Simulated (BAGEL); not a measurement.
# HF/6-31G(d) (density fitting with cc-pvqz-jkfit, spherical functions) run of CH5BClNO (SMILES NB(Cl)CO)

Aim: the vertical singlet–triplet gap of CH5BClNO at HF/6-31G* (density fitting with cc-pvqz-jkfit, spherical functions), from 2 runs. 

Program for the calculation: BAGEL 1.2.2.

4 further runs of the same task are left out: 3 that didn't finish, 1 set aside as unsound or not needed.

### Step 1. The structure to begin with

CH5BClNO: 10 atoms, total charge 0, spin state singlet. As SMILES, `NB(Cl)CO`. Geometry: relaxed at PBE0-D4/def2-TZVP. This is a higher conformer, about 10 kJ/mol above the lowest found by a separate search.

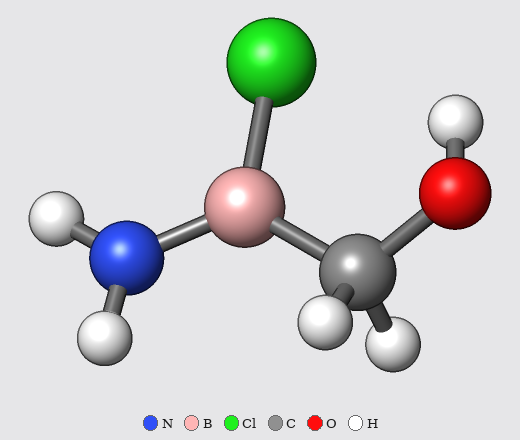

The structure, seen from a chosen angle (nitrogen blue, boron pink, chlorine green, carbon grey, oxygen red, hydrogen white).

### Step 2. A single-point energy at HF/6-31G(d) (density fitting with cc-pvqz-jkfit, spherical functions)

The input, input.json:

```json
{ "bagel" : [

{
  "title" : "molecule",
  "basis" : "6-31gs.json",
  "df_basis" : "cc-pvqz-jkfit",
  "angstrom" : "true",
  "geometry" : [
    { "atom" : "N", "xyz" : [   -1.481300,    0.770100,    0.263800 ] },
    { "atom" : "B", "xyz" : [   -0.131200,    0.458300,    0.272600 ] },
    { "atom" : "Cl", "xyz" : [    0.978400,    1.531400,    1.166200 ] },
    { "atom" : "C", "xyz" : [    0.484800,   -0.764800,   -0.509200 ] },
    { "atom" : "O", "xyz" : [    1.724500,   -1.243900,   -0.030200 ] },
    { "atom" : "H", "xyz" : [   -1.860400,    1.585400,    0.713900 ] },
    { "atom" : "H", "xyz" : [   -2.164100,    0.196600,   -0.201200 ] },
    { "atom" : "H", "xyz" : [   -0.217400,   -1.606600,   -0.495200 ] },
    { "atom" : "H", "xyz" : [    0.570000,   -0.469000,   -1.570200 ] },
    { "atom" : "H", "xyz" : [    2.179800,   -0.508700,    0.392200 ] }
  ]
},
{
  "title" : "hf",
  "charge" : 0
},
{
  "title" : "print",
  "file" : "orbitals.molden",
  "orbitals" : "true"
}

]}
```

The basis set 6-31G* is read from a file made from the Basis Set Exchange's data (not shown).

Launch:

```sh
$ BAGEL_NUM_THREADS=1 BAGEL input.json > input.out
```

The program printed:

```text
* using 1 threads per process

  ===============================================================
  ===============================================================

  *** Geometry ***

  { "atom" : "N", "xyz" : [     -2.799251,      1.455278,      0.498510 ] },
  { "atom" : "B", "xyz" : [     -0.247932,      0.866061,      0.515139 ] },
  { "atom" : "Cl", "xyz" : [      1.848908,      2.893927,      2.203799 ] },
  { "atom" : "C", "xyz" : [      0.916139,     -1.445263,     -0.962249 ] },
  { "atom" : "O", "xyz" : [      3.258833,     -2.350630,     -0.057070 ] },
  { "atom" : "H", "xyz" : [     -3.515646,      2.995972,      1.349075 ] },
  { "atom" : "H", "xyz" : [     -4.089556,      0.371520,     -0.380213 ] },
  { "atom" : "H", "xyz" : [     -0.410826,     -3.036034,     -0.935792 ] },
  { "atom" : "H", "xyz" : [      1.077144,     -0.886282,     -2.967248 ] },
  { "atom" : "H", "xyz" : [      4.119225,     -0.961304,      0.741151 ] },

  Number of auxiliary basis functions:      827

  Since a DF basis is specified, we compute 2- and 3-index integrals:
    o Being stored without compression. Storage requirement is 0.047 GB

  Number of basis functions:       84
  Number of electrons      :       48

    * METHOD: MOLECULE                             0.82

  *** RHF ***

  === Nuclear Repulsion ===
   209.0563850770

      * DIIS with orbital gradients will be used.

  === RHF iteration (6-31gs.json) ===
      0       -654.09802109          0.02045006           0.17
      1       -654.27063806          0.01119604           0.16
      2       -654.32958751          0.00168017           0.14
      3       -654.33142540          0.00038074           0.14
      4       -654.33151809          0.00010284           0.15
      5       -654.33152638          0.00002812           0.14
      6       -654.33152736          0.00001295           0.16
      7       -654.33152753          0.00000313           0.18
      8       -654.33152754          0.00000115           0.17
      9       -654.33152754          0.00000052           0.19
     10       -654.33152754          0.00000015           0.17
     11       -654.33152754          0.00000006           0.20
     12       -654.33152754          0.00000002           0.20
     13       -654.33152754          0.00000001           0.20
    * SCF iteration converged.

    * Permanent dipole moment:
           (    1.353624,    -0.432646,     0.282335) a.u.

    * METHOD: HF                                   2.72

    * METHOD: PRINT                                0.02

  ===============================================================
```

Wall time 3.9 s (1 thread of Intel Xeon Platinum 8488C (Sapphire Rapids), shared host); peak memory 0.18 GiB.

### Step 3. The triplet at the same level

The input, hf.json:

```json
{ "bagel" : [

{
  "title" : "molecule",
  "basis" : "6-31gs.json",
  "df_basis" : "cc-pvqz-jkfit",
  "angstrom" : true,
  "geometry" : [
    { "atom" : "N", "xyz" : [      -1.481300,       0.770100,       0.263800 ] },
    { "atom" : "B", "xyz" : [      -0.131200,       0.458300,       0.272600 ] },
    { "atom" : "Cl", "xyz" : [       0.978400,       1.531400,       1.166200 ] },
    { "atom" : "C", "xyz" : [       0.484800,      -0.764800,      -0.509200 ] },
    { "atom" : "O", "xyz" : [       1.724500,      -1.243900,      -0.030200 ] },
    { "atom" : "H", "xyz" : [      -1.860400,       1.585400,       0.713900 ] },
    { "atom" : "H", "xyz" : [      -2.164100,       0.196600,      -0.201200 ] },
    { "atom" : "H", "xyz" : [      -0.217400,      -1.606600,      -0.495200 ] },
    { "atom" : "H", "xyz" : [       0.570000,      -0.469000,      -1.570200 ] },
    { "atom" : "H", "xyz" : [       2.179800,      -0.508700,       0.392200 ] }
  ]
},

{ "title" : "rohf", "nopen" : 2 },

{ "title" : "print", "file" : "orbitals.molden", "orbitals" : true }

]}
```

The basis set 6-31G* is read from a file made from the Basis Set Exchange's data (not shown).

Launch:

```sh
$ BAGEL_NUM_THREADS=1 BAGEL hf.json > hf.out
```

The program printed:

```text
* using 1 threads per process

  ===============================================================
  ===============================================================

  *** Geometry ***

  { "atom" : "N", "xyz" : [     -2.799251,      1.455278,      0.498510 ] },
  { "atom" : "B", "xyz" : [     -0.247932,      0.866061,      0.515139 ] },
  { "atom" : "Cl", "xyz" : [      1.848908,      2.893927,      2.203799 ] },
  { "atom" : "C", "xyz" : [      0.916139,     -1.445263,     -0.962249 ] },
  { "atom" : "O", "xyz" : [      3.258833,     -2.350630,     -0.057070 ] },
  { "atom" : "H", "xyz" : [     -3.515646,      2.995972,      1.349075 ] },
  { "atom" : "H", "xyz" : [     -4.089556,      0.371520,     -0.380213 ] },
  { "atom" : "H", "xyz" : [     -0.410826,     -3.036034,     -0.935792 ] },
  { "atom" : "H", "xyz" : [      1.077144,     -0.886282,     -2.967248 ] },
  { "atom" : "H", "xyz" : [      4.119225,     -0.961304,      0.741151 ] },

  Number of auxiliary basis functions:      827

  Since a DF basis is specified, we compute 2- and 3-index integrals:
    o Being stored without compression. Storage requirement is 0.047 GB

  Number of basis functions:       84
  Number of electrons      :       48

    * METHOD: MOLECULE                             0.84

  *** Open-shell HF ***

  === Nuclear Repulsion ===
   209.0563850770

      * DIIS with orbital gradients will be used.

  === ROHF iteration (6-31gs.json) ===
      0       -653.78208912          0.04040802           0.41
      1       -653.95227287          0.02581045           0.39
      2       -654.00142207          0.01749073           0.30
      3       -654.04244182          0.00255799           0.31
      4       -654.04525108          0.00121603           0.31
      5       -654.04722421          0.00063808           0.32
      6       -654.04822942          0.00034526           0.31
      7       -654.04850478          0.00031002           0.30
      8       -654.04862725          0.00029005           0.31
      9       -654.04877088          0.00030171           0.34
     10       -654.04872178          0.00028673           0.34
     11       -654.04866887          0.00029204           0.37
     12       -654.04878442          0.00029515           0.40
     13       -654.04873417          0.00029183           0.32
     14       -654.04887393          0.00029213           0.41
     15       -654.04907948          0.00027675           0.37
     16       -654.04944672          0.00018010           0.35
     17       -654.04949320          0.00036054           0.31
     18       -654.04952309          0.00031002           0.34
     19       -654.04964149          0.00011183           0.33
     20       -654.04979033          0.00008856           0.38
     21       -654.04973832          0.00004076           0.50
     22       -654.04980111          0.00001949           0.45
     23       -654.04978995          0.00000653           0.46
     24       -654.04979366          0.00000375           0.43
     25       -654.04979304          0.00000237           0.40
     26       -654.04979296          0.00000145           0.34
     27       -654.04979285          0.00000102           0.36
     28       -654.04979285          0.00000068           0.40
     29       -654.04979288          0.00000048           0.38
     30       -654.04979300          0.00000031           0.41
     31       -654.04979303          0.00000022           0.40
     32       -654.04979305          0.00000013           0.39
     33       -654.04979308          0.00000008           0.41
     34       -654.04979309          0.00000005           0.40
     35       -654.04979309          0.00000003           0.41
     36       -654.04979310          0.00000002           0.40
     37       -654.04979310          0.00000002           0.42
     38       -654.04979310          0.00000001           0.39
     39       -654.04979310          0.00000001           0.39
     40       -654.04979310          0.00000001           0.42
    * SCF iteration converged.

    * S^2 (ROHF) is 2.0000

    * Permanent dipole moment:
           (    0.414262,     0.654587,     0.942718) a.u.

    * METHOD: ROHF                                15.87

    * METHOD: PRINT                                0.02

  ===============================================================
```

Wall time 17 s (1 thread of Intel Xeon Platinum 8488C (Sapphire Rapids), shared host); peak memory 0.18 GiB.

### Step 4. Results

Level: HF/6-31G* (density fitting with cc-pvqz-jkfit, spherical functions).

```
                                        quantity          value
                           singlet: total energy  -654.33153 Eh
                          singlet: dipole moment         3.68 D
                            singlet: HOMO energy      -11.55 eV
                            singlet: LUMO energy        4.55 eV
                          singlet: HOMO–LUMO gap       16.10 eV
                           triplet: total energy  -654.04979 Eh
                          triplet: dipole moment         3.10 D
                                   triplet: ⟨S²⟩          2.000
vertical energy of the triplet above the singlet       7.666 eV
```

In words: At this shape the triplet lies 7.67 eV (740 kJ/mol) above the singlet.
